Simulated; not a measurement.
# Molecular dynamics, with input and output: C₂H₆N₂O (part 1 of 3)

The run: molecular dynamics of C₂H₆N₂O, SMILES NC1NCO1. Method and program: RKS PBE-D4/STO-3G.

It belongs to a series of runs on one base structure; here: dynamics from the start. Figures and captions count atoms from 1; the log counts them from 0 in places.

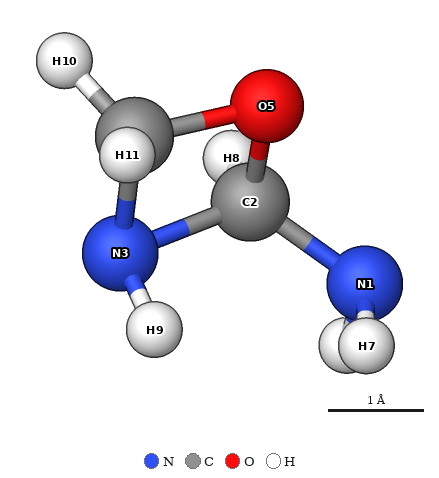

**Figure 1.** The starting structure (ball-and-stick view, seen at a tilt; atoms are numbered from 1 in the order of the input). Bond lengths as drawn: C–H 1.12 to 1.13 Å, C–N 1.49 to 1.59 Å, C–O 1.50 Å and H–N 1.07 to 1.08 Å.

Input file
```yaml
crystal:
  periodic: [false, false, false]
  atoms:
    - { symbol: "N", position_ang: [-0.104385, 1.65445, 0.805793] }
    - { symbol: C, position_ang: [0.360182, 0.259797, 0.577505] }
    - { symbol: "N", position_ang: [-0.634794, -0.916153, 0.175935] }
    - { symbol: C, position_ang: [0.365391, -1.112595, -1.001117] }
    - { symbol: O, position_ang: [1.128092, 0.146412, -0.70794] }
    - { symbol: H, position_ang: [-0.591166, 1.655216, 1.753943] }
    - { symbol: H, position_ang: [-0.88946, 1.841603, 0.107727] }
    - { symbol: H, position_ang: [0.95084, -0.051066, 1.485118] }
    - { symbol: H, position_ang: [-1.429215, -0.357372, -0.306786] }
    - { symbol: H, position_ang: [0.979813, -2.037376, -0.835711] }
    - { symbol: H, position_ang: [-0.069898, -1.139816, -2.033767] }
basis:
  gaussian: { orbitals: STO-3G }
hamiltonian:
  xc: pbe
  dispersion: d4
md:
  timestep: 0.5
  n_steps: 400
  ensemble: nvt_langevin
  temperature: 200.0
  initial_velocities: maxwell_boltzmann
  seed: 641568
  friction: 0.05
scf:
  lower_state_search: "off"
```

Hardware: 1 thread of Arm Neoverse V2, 24 GiB of memory available, shared host.

Launch command:
```bash
dft run input.yaml --threads 1 --pin off --max-ram 2048MiB --backend cpu --events-out ev --progress --plain --runs-dir out
```

Output
```
Engine: dft, aarch64-unknown-linux-gnu
Functional definition: PBE
  parameter kappa = 0.804
  parameter beta = 0.06672455060314922
  exchange = pbe_x(kappa = kappa, mu = beta*pi^2/3)
  correlation = pbe_c(beta = beta)
these checks for a lower state are left out or cut short: stability, starts, cluster_reference, orbital_swaps, neighbouring_geometries, increment
484 factors; integrals over basis functions are off by at most 1.0e-5 eV
mean field evaluation 1: about -7093.2703 eV, gradient 2.8e1 eV
mean field evaluation 2: about -7088.6834 eV, gradient 5.1e1 eV
mean field evaluation 4: about -7095.5914 eV, gradient 1.8e0 eV
mean field evaluation 8: about -7095.4618 eV, gradient 1.3e-1 eV
mean field evaluation 16: about -7095.4618 eV, gradient 9.1e-6 eV
mean field -7095.46183923 eV, -260.7534131150 hartree, gradient 9.9e-6 eV, S^2 0.000000; 0 other end points of the search recorded, 0 dependent functions left out
the calculation of the forces begins
reference -7095.46186127 eV, -260.7534139249 hartree; 20, 20 occupied and 11, 11 virtual orbitals, 484 factors
md step     0: t =     0.00 fs  T =   181.8 K  F+E_penalty+E_count = -7095.64429801 eV  E_kin = 0.258520 eV  (15 SCF iters)
these checks for a lower state are left out or cut short: stability, starts, cluster_reference, orbital_swaps, neighbouring_geometries, increment
484 factors; integrals over basis functions are off by at most 1.0e-5 eV
mean field -7095.45828944 eV, -260.7532826626 hartree, gradient 4.6e-6 eV, S^2 0.000000; 0 other end points of the search recorded, 0 dependent functions left out
the calculation of the forces begins
reference -7095.45831149 eV, -260.7532834730 hartree; 20, 20 occupied and 11, 11 virtual orbitals, 484 factors
md step     1: t =     0.50 fs  T =   180.7 K  F+E_penalty+E_count = -7095.64083117 eV  E_kin = 0.256871 eV  (20 SCF iters)
[... from here on the SCF iterations and repeated set-up lines of each step are left out, up to the last step ...]
md step     2: t =     1.00 fs  T =   179.0 K  F+E_penalty+E_count = -7095.63250365 eV  E_kin = 0.254469 eV  (20 SCF iters)
md step     3: t =     1.50 fs  T =   168.7 K  F+E_penalty+E_count = -7095.62040356 eV  E_kin = 0.239873 eV  (20 SCF iters)
md step     4: t =     2.00 fs  T =   141.9 K  F+E_penalty+E_count = -7095.60724874 eV  E_kin = 0.201780 eV  (20 SCF iters)
md step     5: t =     2.50 fs  T =   135.0 K  F+E_penalty+E_count = -7095.59526228 eV  E_kin = 0.191959 eV  (20 SCF iters)
md step     6: t =     3.00 fs  T =   130.1 K  F+E_penalty+E_count = -7095.58419866 eV  E_kin = 0.184985 eV  (20 SCF iters)
md step     7: t =     3.50 fs  T =   115.2 K  F+E_penalty+E_count = -7095.57753924 eV  E_kin = 0.163854 eV  (20 SCF iters)
md step     8: t =     4.00 fs  T =   102.0 K  F+E_penalty+E_count = -7095.57438301 eV  E_kin = 0.144972 eV  (12 SCF iters)
md step     9: t =     4.50 fs  T =   113.1 K  F+E_penalty+E_count = -7095.57133078 eV  E_kin = 0.160809 eV  (13 SCF iters)
md step    10: t =     5.00 fs  T =   115.5 K  F+E_penalty+E_count = -7095.56599956 eV  E_kin = 0.164187 eV  (13 SCF iters)
md step    11: t =     5.50 fs  T =   111.6 K  F+E_penalty+E_count = -7095.56069247 eV  E_kin = 0.158743 eV  (12 SCF iters)
md step    12: t =     6.00 fs  T =   109.5 K  F+E_penalty+E_count = -7095.55766346 eV  E_kin = 0.155647 eV  (12 SCF iters)
md step    13: t =     6.50 fs  T =   122.6 K  F+E_penalty+E_count = -7095.55597570 eV  E_kin = 0.174275 eV  (12 SCF iters)
md step    14: t =     7.00 fs  T =   106.7 K  F+E_penalty+E_count = -7095.55615383 eV  E_kin = 0.151756 eV  (13 SCF iters)
md step    15: t =     7.50 fs  T =   112.5 K  F+E_penalty+E_count = -7095.55822670 eV  E_kin = 0.159958 eV  (20 SCF iters)
md step    16: t =     8.00 fs  T =   133.5 K  F+E_penalty+E_count = -7095.55738936 eV  E_kin = 0.189849 eV  (20 SCF iters)
md step    17: t =     8.50 fs  T =   136.1 K  F+E_penalty+E_count = -7095.55343827 eV  E_kin = 0.193573 eV  (20 SCF iters)
md step    18: t =     9.00 fs  T =   148.5 K  F+E_penalty+E_count = -7095.54886119 eV  E_kin = 0.211195 eV  (21 SCF iters)
md step    19: t =     9.50 fs  T =   129.6 K  F+E_penalty+E_count = -7095.54231951 eV  E_kin = 0.184318 eV  (21 SCF iters)
md step    20: t =    10.00 fs  T =   134.5 K  F+E_penalty+E_count = -7095.53634266 eV  E_kin = 0.191274 eV  (20 SCF iters)
md step    21: t =    10.50 fs  T =   133.9 K  F+E_penalty+E_count = -7095.53285801 eV  E_kin = 0.190337 eV  (20 SCF iters)
md step    22: t =    11.00 fs  T =   131.8 K  F+E_penalty+E_count = -7095.53177537 eV  E_kin = 0.187394 eV  (20 SCF iters)
md step    23: t =    11.50 fs  T =   159.4 K  F+E_penalty+E_count = -7095.53253771 eV  E_kin = 0.226654 eV  (20 SCF iters)
md step    24: t =    12.00 fs  T =   144.6 K  F+E_penalty+E_count = -7095.53220448 eV  E_kin = 0.205644 eV  (20 SCF iters)
md step    25: t =    12.50 fs  T =   152.4 K  F+E_penalty+E_count = -7095.52895866 eV  E_kin = 0.216667 eV  (20 SCF iters)
md step    26: t =    13.00 fs  T =   147.9 K  F+E_penalty+E_count = -7095.52221006 eV  E_kin = 0.210298 eV  (20 SCF iters)
md step    27: t =    13.50 fs  T =   148.5 K  F+E_penalty+E_count = -7095.51121641 eV  E_kin = 0.211147 eV  (20 SCF iters)
md step    28: t =    14.00 fs  T =   151.6 K  F+E_penalty+E_count = -7095.49874539 eV  E_kin = 0.215533 eV  (20 SCF iters)
md step    29: t =    14.50 fs  T =   139.3 K  F+E_penalty+E_count = -7095.48722839 eV  E_kin = 0.198078 eV  (21 SCF iters)
md step    30: t =    15.00 fs  T =   153.1 K  F+E_penalty+E_count = -7095.47476530 eV  E_kin = 0.217676 eV  (20 SCF iters)
md step    31: t =    15.50 fs  T =   145.1 K  F+E_penalty+E_count = -7095.46415799 eV  E_kin = 0.206355 eV  (21 SCF iters)
md step    32: t =    16.00 fs  T =   147.3 K  F+E_penalty+E_count = -7095.46126145 eV  E_kin = 0.209437 eV  (21 SCF iters)
md step    33: t =    16.50 fs  T =   170.0 K  F+E_penalty+E_count = -7095.46445172 eV  E_kin = 0.241692 eV  (21 SCF iters)
md step    34: t =    17.00 fs  T =   165.6 K  F+E_penalty+E_count = -7095.47366220 eV  E_kin = 0.235484 eV  (21 SCF iters)
md step    35: t =    17.50 fs  T =   194.7 K  F+E_penalty+E_count = -7095.48796423 eV  E_kin = 0.276766 eV  (20 SCF iters)
md step    36: t =    18.00 fs  T =   202.1 K  F+E_penalty+E_count = -7095.50005225 eV  E_kin = 0.287411 eV  (20 SCF iters)
md step    37: t =    18.50 fs  T =   199.0 K  F+E_penalty+E_count = -7095.50202815 eV  E_kin = 0.282973 eV  (20 SCF iters)
md step    38: t =    19.00 fs  T =   194.3 K  F+E_penalty+E_count = -7095.49036554 eV  E_kin = 0.276241 eV  (21 SCF iters)
md step    39: t =    19.50 fs  T =   205.0 K  F+E_penalty+E_count = -7095.46748093 eV  E_kin = 0.291497 eV  (20 SCF iters)
md step    40: t =    20.00 fs  T =   160.2 K  F+E_penalty+E_count = -7095.43566963 eV  E_kin = 0.227799 eV  (20 SCF iters)
md step    41: t =    20.50 fs  T =   161.2 K  F+E_penalty+E_count = -7095.40373058 eV  E_kin = 0.229267 eV  (20 SCF iters)
md step    42: t =    21.00 fs  T =   147.9 K  F+E_penalty+E_count = -7095.37983411 eV  E_kin = 0.210269 eV  (20 SCF iters)
md step    43: t =    21.50 fs  T =   152.2 K  F+E_penalty+E_count = -7095.38186994 eV  E_kin = 0.216432 eV  (20 SCF iters)
md step    44: t =    22.00 fs  T =   176.7 K  F+E_penalty+E_count = -7095.40790466 eV  E_kin = 0.251201 eV  (20 SCF iters)
md step    45: t =    22.50 fs  T =   195.0 K  F+E_penalty+E_count = -7095.44056147 eV  E_kin = 0.277215 eV  (20 SCF iters)
md step    46: t =    23.00 fs  T =   206.5 K  F+E_penalty+E_count = -7095.46599818 eV  E_kin = 0.293595 eV  (20 SCF iters)
md step    47: t =    23.50 fs  T =   200.7 K  F+E_penalty+E_count = -7095.47725592 eV  E_kin = 0.285438 eV  (20 SCF iters)
md step    48: t =    24.00 fs  T =   228.9 K  F+E_penalty+E_count = -7095.47077751 eV  E_kin = 0.325407 eV  (20 SCF iters)
md step    49: t =    24.50 fs  T =   204.5 K  F+E_penalty+E_count = -7095.45219885 eV  E_kin = 0.290797 eV  (20 SCF iters)
md step    50: t =    25.00 fs  T =   188.2 K  F+E_penalty+E_count = -7095.43138426 eV  E_kin = 0.267653 eV  (20 SCF iters)
md step    51: t =    25.50 fs  T =   158.4 K  F+E_penalty+E_count = -7095.41754756 eV  E_kin = 0.225280 eV  (20 SCF iters)
md step    52: t =    26.00 fs  T =   165.6 K  F+E_penalty+E_count = -7095.41782665 eV  E_kin = 0.235500 eV  (20 SCF iters)
md step    53: t =    26.50 fs  T =   173.4 K  F+E_penalty+E_count = -7095.42905162 eV  E_kin = 0.246497 eV  (20 SCF iters)
md step    54: t =    27.00 fs  T =   166.8 K  F+E_penalty+E_count = -7095.44631142 eV  E_kin = 0.237211 eV  (20 SCF iters)
md step    55: t =    27.50 fs  T =   210.0 K  F+E_penalty+E_count = -7095.45930539 eV  E_kin = 0.298552 eV  (20 SCF iters)
md step    56: t =    28.00 fs  T =   207.9 K  F+E_penalty+E_count = -7095.45416543 eV  E_kin = 0.295585 eV  (20 SCF iters)
md step    57: t =    28.50 fs  T =   191.9 K  F+E_penalty+E_count = -7095.43467158 eV  E_kin = 0.272886 eV  (20 SCF iters)
md step    58: t =    29.00 fs  T =   161.9 K  F+E_penalty+E_count = -7095.40961389 eV  E_kin = 0.230164 eV  (20 SCF iters)
md step    59: t =    29.50 fs  T =   166.4 K  F+E_penalty+E_count = -7095.38642836 eV  E_kin = 0.236530 eV  (20 SCF iters)
md step    60: t =    30.00 fs  T =   154.4 K  F+E_penalty+E_count = -7095.37297733 eV  E_kin = 0.219471 eV  (20 SCF iters)
md step    61: t =    30.50 fs  T =   184.5 K  F+E_penalty+E_count = -7095.37428237 eV  E_kin = 0.262339 eV  (20 SCF iters)
md step    62: t =    31.00 fs  T =   221.3 K  F+E_penalty+E_count = -7095.38643211 eV  E_kin = 0.314598 eV  (20 SCF iters)
md step    63: t =    31.50 fs  T =   233.3 K  F+E_penalty+E_count = -7095.40578928 eV  E_kin = 0.331774 eV  (20 SCF iters)
md step    64: t =    32.00 fs  T =   241.9 K  F+E_penalty+E_count = -7095.43047740 eV  E_kin = 0.343928 eV  (20 SCF iters)
md step    65: t =    32.50 fs  T =   233.4 K  F+E_penalty+E_count = -7095.45094537 eV  E_kin = 0.331857 eV  (20 SCF iters)
md step    66: t =    33.00 fs  T =   208.4 K  F+E_penalty+E_count = -7095.46139154 eV  E_kin = 0.296329 eV  (20 SCF iters)
md step    67: t =    33.50 fs  T =   217.6 K  F+E_penalty+E_count = -7095.46190154 eV  E_kin = 0.309429 eV  (20 SCF iters)
md step    68: t =    34.00 fs  T =   210.2 K  F+E_penalty+E_count = -7095.45160351 eV  E_kin = 0.298846 eV  (20 SCF iters)
md step    69: t =    34.50 fs  T =   197.5 K  F+E_penalty+E_count = -7095.43756207 eV  E_kin = 0.280880 eV  (20 SCF iters)
md step    70: t =    35.00 fs  T =   170.3 K  F+E_penalty+E_count = -7095.43022860 eV  E_kin = 0.242190 eV  (20 SCF iters)
md step    71: t =    35.50 fs  T =   156.2 K  F+E_penalty+E_count = -7095.43250160 eV  E_kin = 0.222061 eV  (20 SCF iters)
md step    72: t =    36.00 fs  T =   144.0 K  F+E_penalty+E_count = -7095.44348655 eV  E_kin = 0.204720 eV  (20 SCF iters)
md step    73: t =    36.50 fs  T =   171.2 K  F+E_penalty+E_count = -7095.45958100 eV  E_kin = 0.243412 eV  (20 SCF iters)
md step    74: t =    37.00 fs  T =   154.7 K  F+E_penalty+E_count = -7095.47340684 eV  E_kin = 0.219962 eV  (20 SCF iters)
md step    75: t =    37.50 fs  T =   160.8 K  F+E_penalty+E_count = -7095.48379235 eV  E_kin = 0.228666 eV  (20 SCF iters)
md step    76: t =    38.00 fs  T =   152.5 K  F+E_penalty+E_count = -7095.49023105 eV  E_kin = 0.216872 eV  (20 SCF iters)
md step    77: t =    38.50 fs  T =   162.7 K  F+E_penalty+E_count = -7095.48983218 eV  E_kin = 0.231301 eV  (20 SCF iters)
md step    78: t =    39.00 fs  T =   169.3 K  F+E_penalty+E_count = -7095.48509872 eV  E_kin = 0.240748 eV  (20 SCF iters)
md step    79: t =    39.50 fs  T =   175.4 K  F+E_penalty+E_count = -7095.47550051 eV  E_kin = 0.249384 eV  (20 SCF iters)
md step    80: t =    40.00 fs  T =   150.6 K  F+E_penalty+E_count = -7095.46212910 eV  E_kin = 0.214192 eV  (20 SCF iters)
md step    81: t =    40.50 fs  T =   156.0 K  F+E_penalty+E_count = -7095.45214526 eV  E_kin = 0.221875 eV  (20 SCF iters)
md step    82: t =    41.00 fs  T =   141.0 K  F+E_penalty+E_count = -7095.44776709 eV  E_kin = 0.200450 eV  (21 SCF iters)
md step    83: t =    41.50 fs  T =   165.3 K  F+E_penalty+E_count = -7095.44876374 eV  E_kin = 0.234999 eV  (21 SCF iters)
md step    84: t =    42.00 fs  T =   157.0 K  F+E_penalty+E_count = -7095.44732681 eV  E_kin = 0.223290 eV  (21 SCF iters)
md step    85: t =    42.50 fs  T =   153.0 K  F+E_penalty+E_count = -7095.44571957 eV  E_kin = 0.217598 eV  (20 SCF iters)
md step    86: t =    43.00 fs  T =   156.1 K  F+E_penalty+E_count = -7095.44133690 eV  E_kin = 0.221914 eV  (20 SCF iters)
md step    87: t =    43.50 fs  T =   154.2 K  F+E_penalty+E_count = -7095.42826988 eV  E_kin = 0.219225 eV  (20 SCF iters)
md step    88: t =    44.00 fs  T =   132.6 K  F+E_penalty+E_count = -7095.41053389 eV  E_kin = 0.188601 eV  (20 SCF iters)
md step    89: t =    44.50 fs  T =   134.7 K  F+E_penalty+E_count = -7095.39518211 eV  E_kin = 0.191591 eV  (20 SCF iters)
md step    90: t =    45.00 fs  T =   127.4 K  F+E_penalty+E_count = -7095.38507982 eV  E_kin = 0.181084 eV  (20 SCF iters)
md step    91: t =    45.50 fs  T =   126.6 K  F+E_penalty+E_count = -7095.38470868 eV  E_kin = 0.180013 eV  (20 SCF iters)
md step    92: t =    46.00 fs  T =   134.5 K  F+E_penalty+E_count = -7095.39244287 eV  E_kin = 0.191176 eV  (20 SCF iters)
md step    93: t =    46.50 fs  T =   132.2 K  F+E_penalty+E_count = -7095.40671159 eV  E_kin = 0.187937 eV  (20 SCF iters)
md step    94: t =    47.00 fs  T =   145.7 K  F+E_penalty+E_count = -7095.42595758 eV  E_kin = 0.207229 eV  (20 SCF iters)
md step    95: t =    47.50 fs  T =   156.0 K  F+E_penalty+E_count = -7095.44604623 eV  E_kin = 0.221854 eV  (20 SCF iters)
md step    96: t =    48.00 fs  T =   170.7 K  F+E_penalty+E_count = -7095.46053139 eV  E_kin = 0.242757 eV  (20 SCF iters)
md step    97: t =    48.50 fs  T =   181.6 K  F+E_penalty+E_count = -7095.46754633 eV  E_kin = 0.258142 eV  (20 SCF iters)
md step    98: t =    49.00 fs  T =   184.0 K  F+E_penalty+E_count = -7095.46959403 eV  E_kin = 0.261594 eV  (20 SCF iters)
md step    99: t =    49.50 fs  T =   177.2 K  F+E_penalty+E_count = -7095.46538388 eV  E_kin = 0.251965 eV  (20 SCF iters)
md step   100: t =    50.00 fs  T =   182.9 K  F+E_penalty+E_count = -7095.45456438 eV  E_kin = 0.260038 eV  (20 SCF iters)
md step   101: t =    50.50 fs  T =   195.0 K  F+E_penalty+E_count = -7095.43851577 eV  E_kin = 0.277295 eV  (20 SCF iters)
md step   102: t =    51.00 fs  T =   167.1 K  F+E_penalty+E_count = -7095.42351929 eV  E_kin = 0.237582 eV  (20 SCF iters)
md step   103: t =    51.50 fs  T =   156.1 K  F+E_penalty+E_count = -7095.41746109 eV  E_kin = 0.221967 eV  (20 SCF iters)
md step   104: t =    52.00 fs  T =   136.9 K  F+E_penalty+E_count = -7095.42107119 eV  E_kin = 0.194675 eV  (20 SCF iters)
md step   105: t =    52.50 fs  T =   136.5 K  F+E_penalty+E_count = -7095.43058875 eV  E_kin = 0.194066 eV  (20 SCF iters)
md step   106: t =    53.00 fs  T =   138.5 K  F+E_penalty+E_count = -7095.43902450 eV  E_kin = 0.196972 eV  (20 SCF iters)
md step   107: t =    53.50 fs  T =   163.7 K  F+E_penalty+E_count = -7095.44100574 eV  E_kin = 0.232701 eV  (20 SCF iters)
md step   108: t =    54.00 fs  T =   150.9 K  F+E_penalty+E_count = -7095.43101799 eV  E_kin = 0.214592 eV  (20 SCF iters)
md step   109: t =    54.50 fs  T =   123.7 K  F+E_penalty+E_count = -7095.41136213 eV  E_kin = 0.175941 eV  (20 SCF iters)
md step   110: t =    55.00 fs  T =   120.6 K  F+E_penalty+E_count = -7095.38803556 eV  E_kin = 0.171458 eV  (20 SCF iters)
md step   111: t =    55.50 fs  T =   106.8 K  F+E_penalty+E_count = -7095.36853643 eV  E_kin = 0.151857 eV  (20 SCF iters)
md step   112: t =    56.00 fs  T =   105.1 K  F+E_penalty+E_count = -7095.36415283 eV  E_kin = 0.149468 eV  (20 SCF iters)
md step   113: t =    56.50 fs  T =   120.9 K  F+E_penalty+E_count = -7095.37781727 eV  E_kin = 0.171942 eV  (21 SCF iters)
md step   114: t =    57.00 fs  T =   145.4 K  F+E_penalty+E_count = -7095.40755401 eV  E_kin = 0.206809 eV  (21 SCF iters)
md step   115: t =    57.50 fs  T =   152.6 K  F+E_penalty+E_count = -7095.44145368 eV  E_kin = 0.217036 eV  (21 SCF iters)
md step   116: t =    58.00 fs  T =   158.1 K  F+E_penalty+E_count = -7095.46372206 eV  E_kin = 0.224736 eV  (21 SCF iters)
md step   117: t =    58.50 fs  T =   166.8 K  F+E_penalty+E_count = -7095.46990905 eV  E_kin = 0.237117 eV  (20 SCF iters)
md step   118: t =    59.00 fs  T =   180.9 K  F+E_penalty+E_count = -7095.46432704 eV  E_kin = 0.257213 eV  (20 SCF iters)
md step   119: t =    59.50 fs  T =   182.6 K  F+E_penalty+E_count = -7095.44957419 eV  E_kin = 0.259696 eV  (20 SCF iters)
md step   120: t =    60.00 fs  T =   185.3 K  F+E_penalty+E_count = -7095.43685717 eV  E_kin = 0.263494 eV  (20 SCF iters)
md step   121: t =    60.50 fs  T =   175.1 K  F+E_penalty+E_count = -7095.43603224 eV  E_kin = 0.248977 eV  (20 SCF iters)
md step   122: t =    61.00 fs  T =   198.0 K  F+E_penalty+E_count = -7095.45076058 eV  E_kin = 0.281464 eV  (20 SCF iters)
md step   123: t =    61.50 fs  T =   194.9 K  F+E_penalty+E_count = -7095.47729290 eV  E_kin = 0.277113 eV  (20 SCF iters)
md step   124: t =    62.00 fs  T =   207.1 K  F+E_penalty+E_count = -7095.50545022 eV  E_kin = 0.294532 eV  (20 SCF iters)
md step   125: t =    62.50 fs  T =   230.2 K  F+E_penalty+E_count = -7095.52343751 eV  E_kin = 0.327341 eV  (20 SCF iters)
md step   126: t =    63.00 fs  T =   240.3 K  F+E_penalty+E_count = -7095.52077566 eV  E_kin = 0.341686 eV  (20 SCF iters)
md step   127: t =    63.50 fs  T =   188.4 K  F+E_penalty+E_count = -7095.49462282 eV  E_kin = 0.267870 eV  (20 SCF iters)
md step   128: t =    64.00 fs  T =   155.5 K  F+E_penalty+E_count = -7095.45377175 eV  E_kin = 0.221098 eV  (20 SCF iters)
md step   129: t =    64.50 fs  T =   140.3 K  F+E_penalty+E_count = -7095.41112438 eV  E_kin = 0.199453 eV  (20 SCF iters)
md step   130: t =    65.00 fs  T =   145.6 K  F+E_penalty+E_count = -7095.38242278 eV  E_kin = 0.207068 eV  (20 SCF iters)
md step   131: t =    65.50 fs  T =   144.5 K  F+E_penalty+E_count = -7095.37996975 eV  E_kin = 0.205477 eV  (20 SCF iters)
md step   132: t =    66.00 fs  T =   166.5 K  F+E_penalty+E_count = -7095.40168692 eV  E_kin = 0.236728 eV  (20 SCF iters)
md step   133: t =    66.50 fs  T =   175.7 K  F+E_penalty+E_count = -7095.43271698 eV  E_kin = 0.249883 eV  (20 SCF iters)
md step   134: t =    67.00 fs  T =   197.5 K  F+E_penalty+E_count = -7095.46261568 eV  E_kin = 0.280794 eV  (20 SCF iters)
md step   135: t =    67.50 fs  T =   219.8 K  F+E_penalty+E_count = -7095.48119544 eV  E_kin = 0.312523 eV  (20 SCF iters)
md step   136: t =    68.00 fs  T =   221.9 K  F+E_penalty+E_count = -7095.48275513 eV  E_kin = 0.315463 eV  (20 SCF iters)
md step   137: t =    68.50 fs  T =   211.2 K  F+E_penalty+E_count = -7095.46935620 eV  E_kin = 0.300311 eV  (20 SCF iters)
```

The PBE-D4/STO-3G dynamics run behind this (11 atoms in its input) needed 7.9 min of wall time on one thread of Arm Neoverse V2. The machine was shared, and the program was a development build.
